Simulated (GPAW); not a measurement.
# Deformation density of HfRh₃

HfRh₃ in the cubic space group Pm3̄m; a = 3.952 Å. The map shows the electron density less that of free, spherical, neutral atoms set at the same places, in a plane through a Hf atom and its nearest Rh neighbour. It comes from a density by PBE in GPAW (a 450 eV cutoff and 6 × 6 × 6 k-points). The geometry is the one relaxed with PBE. Red marks more electrons than in the free atoms, blue fewer; grey discs hide the 0.65 Å about each nucleus in or near the plane.

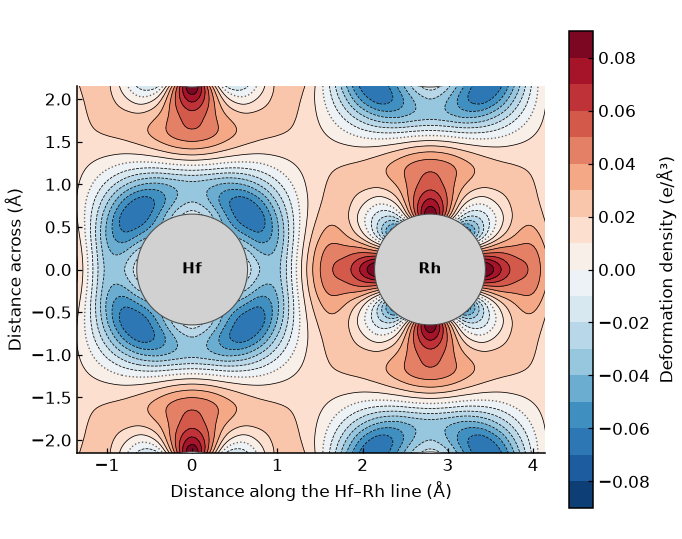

Hf and Rh are 2.79 Å apart. Halfway between them the deformation density is 0.031 e/Å³. Summed over the region nearest to each atom, the charges are Rh −0.06 e and Hf +0.19 e (positive: electrons lost). In the whole cell, more than half an ångström from the nuclei, the deformation density runs from −0.319 to 0.255 e/Å³. The run says nothing on whether this crystal structure is the stable one.

Values given without a source come from calculations.

Cost of the run (GPAW, SCF and density, PBE, HfRh3, 4 atoms, k-mesh 6×6×6, cutoff 450 eV): 19 s of wall time on 4 MPI ranks of Arm Neoverse N1, shared host.
